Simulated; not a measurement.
## Run report: C$_{3}$H$_{9}$FSi, geometry relaxation

- system: C$_{3}$H$_{9}$FSi, SMILES CC(F)C[SiH3]
- method: RKS wB97M-V/def2-SVP

Figures and captions count atoms from 1; the log counts them from 0 in places.

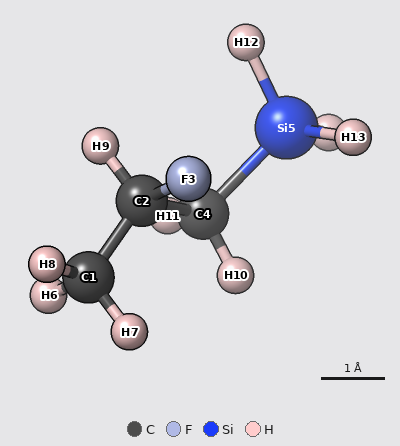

*The starting structure (ball-and-stick view, seen at a tilt; atoms are numbered from 1 in the order of the input).*

Bond lengths as drawn: C–C 1.52 to 1.53 Å, C–F 1.41 Å, C–H 1.11 to 1.12 Å, C–Si 1.91 Å and H–Si 1.50 to 1.51 Å.

**The input**
```yaml
crystal:
  periodic: [false, false, false]
  atoms:
    - { symbol: C, position_ang: [-1.753057, 0.819884, 0.791667] }
    - { symbol: C, position_ang: [-0.372034, 0.720511, 0.165752] }
    - { symbol: F, position_ang: [0.575715, 1.13421, 1.122173] }
    - { symbol: C, position_ang: [0.006631, -0.677847, -0.315984] }
    - { symbol: Si, position_ang: [1.866682, -0.862051, -0.689545] }
    - { symbol: H, position_ang: [-2.53568, 0.544485, 0.056226] }
    - { symbol: H, position_ang: [-1.832295, 0.13383, 1.659577] }
    - { symbol: H, position_ang: [-1.950426, 1.852426, 1.141379] }
    - { symbol: H, position_ang: [-0.289014, 1.436086, -0.686177] }
    - { symbol: H, position_ang: [-0.272323, -1.435728, 0.449073] }
    - { symbol: H, position_ang: [-0.56861, -0.926633, -1.233019] }
    - { symbol: H, position_ang: [2.341954, 0.306414, -1.512111] }
    - { symbol: H, position_ang: [2.686797, -0.951403, 0.564998] }
    - { symbol: H, position_ang: [2.082658, -2.123284, -1.485209] }
basis:
  gaussian: { orbitals: def2-SVP }
hamiltonian:
  xc: { name: wB97M-V }
output:
  forces: true
relax:
  f_tol: 0.003
  max_steps: 120
```

Launched with:
```bash
dft run input.yaml --threads 1 --pin off --max-ram 2560MiB --backend cpu --events-out ev --progress --plain --runs-dir out
```

**The program's output**
```
The last accepted step is kept in [file] (removed where the run ends without a failure and the disk answers)
Engine: dft, aarch64-unknown-linux-gnu
Functional definition: wB97M-V
  parameter omega = 0.3/bohr
  parameter cx = 0.15
  parameter cx01 = 1.007
  parameter cx10 = 0.259
  parameter css00 = 0.443
  parameter css04 = -1.437
  parameter css10 = -4.535
  parameter css20 = -3.390
  parameter css43 = 4.278
  parameter cos00 = 1.000
  parameter cos10 = 1.358
  parameter cos20 = 2.924
  parameter cos21 = -8.812
  parameter cos60 = -1.390
  parameter cos61 = 9.142
  parameter b = 6.0
  parameter c = 0.01
  gx(w, u) = 1 - cx + cx01*u + cx10*w
  gss(w, u) = css00 + css04*u^4 + css10*w + css20*w^2 + css43*w^4*u^3
  gos(w, u) = cos00 + cos10*w + (cos20 + cos21*u)*w^2 + (cos60 + cos61*u)*w^6
  exchange = spin_sum(e_x_unif_sr(omega)*gx(b97_w, b97_u_x)) + cx*exact_x_sr(omega) + exact_x_lr(omega)
  correlation = spin_sum(e_c_pw_mod_same_spin*gss(b97_w, b97_u_same))
      + integral(e_c_pw_mod_opposite_spin*gos(b97_w_opposite, b97_u_opposite)) + vv10(b, c)
1309 factors; integrals over basis functions are off by at most 3.3e-4 eV
444 factors; integrals over basis functions are off by at most 3.8e-7 eV
mean field evaluation 1: about -13838.8125 eV, gradient 3.6e1 eV
mean field evaluation 2: about -13840.3496 eV, gradient 2.7e1 eV
mean field evaluation 4: about -13841.8332 eV, gradient 1.4e0 eV
mean field evaluation 8: about -13841.8597 eV, gradient 2.6e-2 eV
mean field -13841.85968234 eV, -508.6789609765 hartree, gradient 7.9e-5 eV, S^2 0.000000; 0 other end points of the search recorded, 0 dependent functions left out
the calculation of the forces begins
reference -13841.85972825 eV, -508.6789626637 hartree; 25, 25 occupied and 94, 94 virtual orbitals, 1309 factors
relax step   1: F+E_penalty+E_count = -13841.85968234 eV  Δ(F+E_penalty+E_count) = +0.000e0 eV  max|allowed force component| = 3.296e-1 eV/Å  Δτ_max = 0.0000 Å  (24 SCF iters, accepted)
these checks for a lower state are left out or cut short: starts, cluster_reference, orbital_swaps, neighbouring_geometries, increment
1309 factors; integrals over basis functions are off by at most 3.3e-4 eV
444 factors; integrals over basis functions are off by at most 3.7e-7 eV
mean field evaluation 16: about -13841.8559 eV, gradient 1.2e0 eV
mean field -13841.88294977 eV, -508.6798160388 hartree, gradient 6.8e-5 eV, S^2 0.000000; 0 other end points of the search recorded, 0 dependent functions left out
the calculation of the forces begins
reference -13841.88299548 eV, -508.6798177187 hartree; 25, 25 occupied and 94, 94 virtual orbitals, 1309 factors
relax step   2: F+E_penalty+E_count = -13841.88294977 eV  Δ(F+E_penalty+E_count) = -2.327e-2 eV  max|allowed force component| = 1.050e-1 eV/Å  Δτ_max = 0.0253 Å  (27 SCF iters, accepted)
these checks for a lower state are left out or cut short: starts, cluster_reference, orbital_swaps, neighbouring_geometries, increment
1309 factors; integrals over basis functions are off by at most 3.3e-4 eV
444 factors; integrals over basis functions are off by at most 3.7e-7 eV
mean field -13841.88486172 eV, -508.6798863016 hartree, gradient 8.8e-6 eV, S^2 0.000000; 0 other end points of the search recorded, 0 dependent functions left out
the calculation of the forces begins
reference -13841.88490736 eV, -508.6798879788 hartree; 25, 25 occupied and 94, 94 virtual orbitals, 1309 factors
relax step   3: F+E_penalty+E_count = -13841.88486172 eV  Δ(F+E_penalty+E_count) = -1.912e-3 eV  max|allowed force component| = 2.721e-2 eV/Å  Δτ_max = 0.0113 Å  (24 SCF iters, accepted)
these checks for a lower state are left out or cut short: starts, cluster_reference, orbital_swaps, neighbouring_geometries, increment
1309 factors; integrals over basis functions are off by at most 3.3e-4 eV
444 factors; integrals over basis functions are off by at most 3.7e-7 eV
mean field evaluation 32: about -13841.8850 eV, gradient 1.6e-5 eV
mean field -13841.88497392 eV, -508.6798904248 hartree, gradient 1.6e-5 eV, S^2 0.000000; 0 other end points of the search recorded, 0 dependent functions left out
the calculation of the forces begins
reference -13841.88501955 eV, -508.6798921017 hartree; 25, 25 occupied and 94, 94 virtual orbitals, 1309 factors
relax step   4: F+E_penalty+E_count = -13841.88497392 eV  Δ(F+E_penalty+E_count) = -1.122e-4 eV  max|allowed force component| = 1.058e-2 eV/Å  Δτ_max = 0.0053 Å  (23 SCF iters, accepted)
these checks for a lower state are left out or cut short: starts, cluster_reference, orbital_swaps, neighbouring_geometries, increment
1309 factors; integrals over basis functions are off by at most 3.3e-4 eV
444 factors; integrals over basis functions are off by at most 3.7e-7 eV
mean field -13841.88506983 eV, -508.6798939496 hartree, gradient 2.3e-5 eV, S^2 0.000000; 0 other end points of the search recorded, 0 dependent functions left out
the calculation of the forces begins
reference -13841.88511546 eV, -508.6798956263 hartree; 25, 25 occupied and 94, 94 virtual orbitals, 1309 factors
relax step   5: F+E_penalty+E_count = -13841.88506983 eV  Δ(F+E_penalty+E_count) = -9.592e-5 eV  max|allowed force component| = 1.303e-2 eV/Å  Δτ_max = 0.0098 Å  (23 SCF iters, accepted)
these checks for a lower state are left out or cut short: starts, cluster_reference, orbital_swaps, neighbouring_geometries, increment
1309 factors; integrals over basis functions are off by at most 3.3e-4 eV
444 factors; integrals over basis functions are off by at most 3.7e-7 eV
mean field -13841.88513233 eV, -508.6798962465 hartree, gradient 1.2e-5 eV, S^2 0.000000; 0 other end points of the search recorded, 0 dependent functions left out
the calculation of the forces begins
reference -13841.88517795 eV, -508.6798979227 hartree; 25, 25 occupied and 94, 94 virtual orbitals, 1309 factors
relax step   6: F+E_penalty+E_count = -13841.88513233 eV  Δ(F+E_penalty+E_count) = -6.250e-5 eV  max|allowed force component| = 1.814e-2 eV/Å  Δτ_max = 0.0136 Å  (24 SCF iters, accepted)
these checks for a lower state are left out or cut short: starts, cluster_reference, orbital_swaps, neighbouring_geometries, increment
1309 factors; integrals over basis functions are off by at most 3.3e-4 eV
444 factors; integrals over basis functions are off by at most 3.7e-7 eV
mean field -13841.88514873 eV, -508.6798968491 hartree, gradient 1.0e-5 eV, S^2 0.000000; 0 other end points of the search recorded, 0 dependent functions left out
the calculation of the forces begins
reference -13841.88519434 eV, -508.6798985253 hartree; 25, 25 occupied and 94, 94 virtual orbitals, 1309 factors
relax step   7: F+E_penalty+E_count = -13841.88514873 eV  Δ(F+E_penalty+E_count) = -1.640e-5 eV  max|allowed force component| = 5.677e-3 eV/Å  Δτ_max = 0.0059 Å  (23 SCF iters, accepted)
these checks for a lower state are left out or cut short: starts, cluster_reference, orbital_swaps, neighbouring_geometries, increment
1309 factors; integrals over basis functions are off by at most 3.3e-4 eV
444 factors; integrals over basis functions are off by at most 3.7e-7 eV
mean field -13841.88515534 eV, -508.6798970922 hartree, gradient 2.9e-5 eV, S^2 0.000000; 0 other end points of the search recorded, 0 dependent functions left out
the calculation of the forces begins
reference -13841.88520096 eV, -508.6798987683 hartree; 25, 25 occupied and 94, 94 virtual orbitals, 1309 factors
relax step   8: F+E_penalty+E_count = -13841.88515534 eV  Δ(F+E_penalty+E_count) = -6.615e-6 eV  max|allowed force component| = 7.756e-4 eV/Å  Δτ_max = 0.0018 Å  (19 SCF iters, accepted)
1309 factors; integrals over basis functions are off by at most 3.3e-4 eV
444 factors; integrals over basis functions are off by at most 3.7e-7 eV
mean field evaluation 64: about -13841.8852 eV, gradient 2.5e-2 eV
```

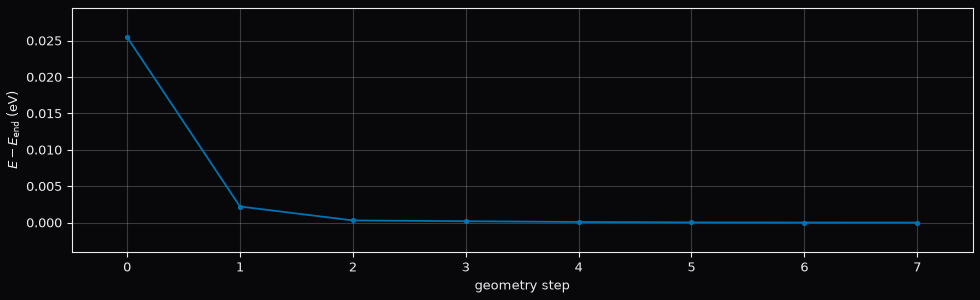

*Progress of the relaxation, step by step (the first geometry is step 0 here and step 1 in the log).*

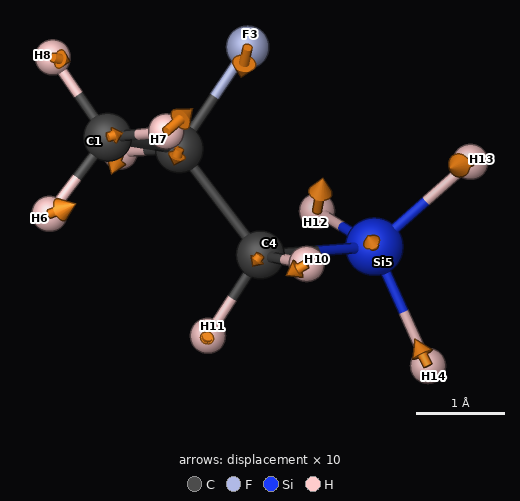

*The starting structure with the displacements as orange arrows, magnified 10 times (ball-and-stick view, seen at a tilt). The two geometries are laid on each other by the best rigid fit.*

Over 7 geometry steps the energy falls by 0.025 eV. Largest force component: 0.33 eV/Å at the start, 0.00078 eV/Å at the end. The largest moves after the best rigid fit, 0.055 Å, are those of H12 and H13. By element the largest moves are H 0.055 Å, F 0.051 Å, C 0.023 Å, Si 0.023 Å. Among the contacts that change: Si5–H13 1.501 → 1.484 Å, Si5–H12 1.506 → 1.488 Å, C4–Si5 1.906 → 1.893 Å, C2–H9 1.116 → 1.104 Å. (Atoms are counted from 1 in the order of the input.)

```
mean field -13841.88515534 eV, -508.6798970922 hartree, gradient 2.9e-5 eV, S^2 0.000000; 1 other end points of the search recorded, 0 dependent functions left out
the calculation of the forces begins
reference -13841.88520096 eV, -508.6798987683 hartree; 25, 25 occupied and 94, 94 virtual orbitals, 1309 factors
Total energy: -13841.88520096 eV, -508.6798987683 hartree
Atom 0 at    -1.734376     0.815480     0.797214 Å, force     0.000405    -0.000136    -0.000113 eV/Å
Atom 1 at    -0.374473     0.714554     0.143229 Å, force    -0.000188    -0.000759    -0.000363 eV/Å
Atom 2 at     0.583961     1.126894     1.072717 Å, force     0.000536     0.000521     0.000330 eV/Å
Atom 3 at    -0.000298    -0.680198    -0.331654 Å, force    -0.000348     0.000776     0.000518 eV/Å
Atom 4 at     1.853604    -0.854460    -0.672808 Å, force     0.000121    -0.000150    -0.000334 eV/Å
Atom 5 at    -2.524430     0.526097     0.089810 Å, force    -0.000035    -0.000030     0.000180 eV/Å
Atom 6 at    -1.783301     0.145977     1.668354 Å, force     0.000056    -0.000001    -0.000218 eV/Å
Atom 7 at    -1.926177     1.843115     1.135001 Å, force     0.000036    -0.000213    -0.000119 eV/Å
Atom 8 at    -0.307371     1.420644    -0.703306 Å, force     0.000085     0.000010     0.000260 eV/Å
Atom 9 at    -0.288919    -1.428176     0.426426 Å, force    -0.000123    -0.000307    -0.000411 eV/Å
Atom 10 at    -0.563558    -0.924651    -1.246492 Å, force     0.000313    -0.000180    -0.000316 eV/Å
Atom 11 at     2.332026     0.315344    -1.459031 Å, force    -0.000019     0.000203     0.000400 eV/Å
Atom 12 at     2.636505    -0.960893     0.583361 Å, force    -0.000110     0.000670    -0.000059 eV/Å
Atom 13 at     2.083804    -2.088828    -1.474020 Å, force    -0.000730    -0.000403     0.000245 eV/Å
Dipole moment:    -0.393106    -0.087474    -0.165517 e Å
```

**Trajectory as extended XYZ (Å, eV, eV/Å), 8 frames, from step=1 to step=8**
```
14
Properties=species:S:1:pos:R:3:forces:R:3 step=1 energy=-13841.85968
C    -1.7531    0.8199    0.7917   -0.0892   0.0172   0.0858
C    -0.3720    0.7205    0.1658    0.0982   0.1665  -0.0549
F     0.5757    1.1342    1.1222   -0.3091  -0.1843  -0.3296
C     0.0066   -0.6778   -0.3160    0.0162  -0.1082   0.0250
Si    1.8667   -0.8621   -0.6895    0.0984   0.0088  -0.0078
H    -2.5357    0.5445    0.0562    0.2385   0.0698   0.1912
H    -1.8323    0.1338    1.6596    0.0407   0.1889  -0.2415
H    -1.9504    1.8524    1.1414    0.0685  -0.2842  -0.0972
H    -0.2890    1.4361   -0.6862   -0.0077  -0.2142   0.3007
H    -0.2723   -1.4357    0.4491    0.0622   0.2090  -0.1937
H    -0.5686   -0.9266   -1.2330    0.1362   0.0857   0.2425
H     2.3420    0.3064   -1.5121   -0.1102  -0.2356   0.1730
H     2.6868   -0.9514    0.5650   -0.1867   0.0201  -0.2595
H     2.0827   -2.1233   -1.4852   -0.0561   0.2605   0.1660
14
Properties=species:S:1:pos:R:3:forces:R:3 step=2 energy=-13841.88295
C    -1.7435    0.8167    0.7902   -0.0260   0.0089  -0.0023
C    -0.3721    0.7160    0.1559    0.0761   0.0355   0.0710
F     0.5759    1.1196    1.1058   -0.0974  -0.0356  -0.1050
C     0.0059   -0.6791   -0.3189    0.0044  -0.0149  -0.0301
Si    1.8599   -0.8553   -0.6826   -0.0354  -0.0017   0.0072
H    -2.5242    0.5431    0.0626    0.0555   0.0192   0.0563
H    -1.8149    0.1340    1.6525    0.0184   0.0514  -0.0674
H    -1.9352    1.8431    1.1395    0.0184  -0.0746  -0.0274
H    -0.2878    1.4296   -0.6867   -0.0146  -0.0687   0.0759
H    -0.2755   -1.4294    0.4432    0.0150   0.0642  -0.0532
H    -0.5654   -0.9251   -1.2313    0.0421   0.0066   0.0609
H     2.3260    0.3059   -1.4953   -0.0207  -0.0491   0.0384
H     2.6654   -0.9432    0.5649   -0.0403   0.0038  -0.0564
H     2.0727   -2.1050   -1.4710    0.0047   0.0551   0.0321
14
Properties=species:S:1:pos:R:3:forces:R:3 step=3 energy=-13841.88486
C    -1.7396    0.8162    0.7904    0.0052  -0.0052   0.0003
C    -0.3711    0.7137    0.1551    0.0254   0.0272   0.0128
F     0.5774    1.1184    1.0990   -0.0242  -0.0161  -0.0221
C     0.0040   -0.6792   -0.3224    0.0128  -0.0093  -0.0016
Si    1.8546   -0.8547   -0.6803   -0.0102   0.0031   0.0032
H    -2.5207    0.5406    0.0679   -0.0020  -0.0021  -0.0010
H    -1.8061    0.1371    1.6525   -0.0025  -0.0041   0.0104
H    -1.9295    1.8411    1.1367    0.0001   0.0068   0.0021
H    -0.2907    1.4243   -0.6861   -0.0008   0.0062  -0.0107
H    -0.2790   -1.4264    0.4381   -0.0034  -0.0112   0.0042
H    -0.5645   -0.9252   -1.2335   -0.0037   0.0026  -0.0001
H     2.3205    0.3061   -1.4866    0.0024   0.0078  -0.0032
H     2.6542   -0.9424    0.5662    0.0006  -0.0016   0.0099
H     2.0775   -2.0985   -1.4682    0.0005  -0.0040  -0.0042
14
Properties=species:S:1:pos:R:3:forces:R:3 step=4 energy=-13841.88497
C    -1.7381    0.8159    0.7913   -0.0015   0.0013  -0.0015
C    -0.3711    0.7138    0.1528    0.0044   0.0035   0.0106
F     0.5782    1.1180    1.0948    0.0015   0.0016  -0.0019
C     0.0033   -0.6797   -0.3238    0.0009  -0.0051  -0.0069
Si    1.8541   -0.8542   -0.6790   -0.0013   0.0003   0.0014
H    -2.5208    0.5386    0.0711   -0.0032  -0.0014  -0.0004
H    -1.8024    0.1381    1.6549    0.0018  -0.0007   0.0028
H    -1.9279    1.8413    1.1366   -0.0013   0.0036   0.0014
H    -0.2921    1.4241   -0.6891   -0.0027   0.0002  -0.0054
H    -0.2808   -1.4275    0.4361   -0.0017  -0.0018   0.0012
H    -0.5647   -0.9250   -1.2355   -0.0020  -0.0009  -0.0024
H     2.3209    0.3082   -1.4830    0.0020   0.0023   0.0005
H     2.6505   -0.9435    0.5698    0.0003  -0.0016   0.0026
H     2.0782   -2.0971   -1.4683    0.0028  -0.0012  -0.0022
14
Properties=species:S:1:pos:R:3:forces:R:3 step=5 energy=-13841.88507
C    -1.7368    0.8160    0.7932   -0.0021   0.0016   0.0007
C    -0.3719    0.7138    0.1496   -0.0095  -0.0071  -0.0051
F     0.5800    1.1201    1.0873    0.0130   0.0087   0.0089
C     0.0020   -0.6805   -0.3263   -0.0093  -0.0023  -0.0037
Si    1.8536   -0.8544   -0.6772    0.0096   0.0026   0.0014
H    -2.5222    0.5347    0.0774    0.0001  -0.0002   0.0010
H    -1.7963    0.1414    1.6598    0.0025   0.0018  -0.0025
H    -1.9268    1.8425    1.1357   -0.0005  -0.0014  -0.0006
H    -0.2968    1.4225   -0.6943   -0.0015  -0.0029   0.0020
H    -0.2835   -1.4283    0.4332    0.0003   0.0027  -0.0017
H    -0.5651   -0.9253   -1.2387    0.0008  -0.0012  -0.0010
H     2.3240    0.3116   -1.4744   -0.0006  -0.0025   0.0021
H     2.6454   -0.9493    0.5745   -0.0016  -0.0012  -0.0014
H     2.0816   -2.0939   -1.4711   -0.0011   0.0013  -0.0002
14
Properties=species:S:1:pos:R:3:forces:R:3 step=6 energy=-13841.88513
C    -1.7349    0.8157    0.7957    0.0008   0.0022   0.0038
C    -0.3732    0.7141    0.1452   -0.0181  -0.0115  -0.0147
F     0.5829    1.1246    1.0769    0.0112   0.0058   0.0077
C     0.0005   -0.6810   -0.3299   -0.0078   0.0073   0.0059
Si    1.8537   -0.8540   -0.6739    0.0030  -0.0024  -0.0035
H    -2.5237    0.5284    0.0860    0.0027   0.0003   0.0010
H    -1.7871    0.1454    1.6661    0.0011   0.0018  -0.0038
H    -1.9259    1.8434    1.1342   -0.0010  -0.0023  -0.0007
H    -0.3039    1.4203   -0.7013    0.0014  -0.0013   0.0054
H    -0.2870   -1.4286    0.4291    0.0011   0.0017  -0.0017
H    -0.5647   -0.9257   -1.2435    0.0035   0.0002  -0.0003
H     2.3289    0.3159   -1.4624    0.0004  -0.0035   0.0038
H     2.6388   -0.9586    0.5813   -0.0009   0.0008  -0.0045
H     2.0825   -2.0890   -1.4747    0.0027   0.0010   0.0015
14
Properties=species:S:1:pos:R:3:forces:R:3 step=7 energy=-13841.88515
C    -1.7344    0.8157    0.7972    0.0009   0.0001   0.0005
C    -0.3744    0.7145    0.1431   -0.0034  -0.0057  -0.0037
F     0.5840    1.1268    1.0724    0.0034   0.0031   0.0026
C    -0.0004   -0.6805   -0.3315   -0.0029   0.0014   0.0001
Si    1.8534   -0.8547   -0.6731    0.0044   0.0031   0.0029
H    -2.5246    0.5261    0.0899    0.0008   0.0002   0.0007
H    -1.7833    0.1465    1.6687    0.0006   0.0009  -0.0022
H    -1.9260    1.8435    1.1346   -0.0001  -0.0013  -0.0006
H    -0.3074    1.4203   -0.7038    0.0005  -0.0007   0.0027
H    -0.2888   -1.4283    0.4270    0.0005   0.0008  -0.0014
H    -0.5642   -0.9252   -1.2460    0.0006  -0.0007  -0.0005
H     2.3322    0.3163   -1.4575   -0.0016  -0.0017  -0.0014
H     2.6363   -0.9616    0.5831   -0.0010  -0.0008  -0.0002
H     2.0847   -2.0884   -1.4752   -0.0027   0.0011   0.0004
14
Properties=species:S:1:pos:R:3:forces:R:3 step=8 energy=-13841.88515
C    -1.7344    0.8155    0.7972    0.0004  -0.0001  -0.0001
C    -0.3745    0.7146    0.1432   -0.0002  -0.0008  -0.0004
F     0.5840    1.1269    1.0727    0.0005   0.0005   0.0003
C    -0.0003   -0.6802   -0.3317   -0.0003   0.0008   0.0005
Si    1.8536   -0.8545   -0.6728    0.0001  -0.0001  -0.0003
H    -2.5244    0.5261    0.0898    0.0000   0.0000   0.0002
H    -1.7833    0.1460    1.6684    0.0001   0.0000  -0.0002
H    -1.9262    1.8431    1.1350    0.0000  -0.0002  -0.0001
H    -0.3074    1.4206   -0.7033    0.0001   0.0000   0.0003
H    -0.2889   -1.4282    0.4264   -0.0001  -0.0003  -0.0004
H    -0.5636   -0.9247   -1.2465    0.0003  -0.0002  -0.0003
H     2.3320    0.3153   -1.4590    0.0000   0.0002   0.0004
H     2.6365   -0.9609    0.5834   -0.0001   0.0007  -0.0001
H     2.0838   -2.0888   -1.4740   -0.0007  -0.0004   0.0002
```

**Summary**

| quantity | value |
| --- | --- |
| outcome | converged |
| total energy | −13841.8852 eV |
| mean-field energy | −13841.8852 eV |
| largest force (length of the vector) at the end | 0.001 eV/Å |
| hardware | 1 thread of Arm Neoverse V1, 24 GiB of memory available, shared host |
| wall time | 3.2 min |
| peak memory | 0.42 GiB |
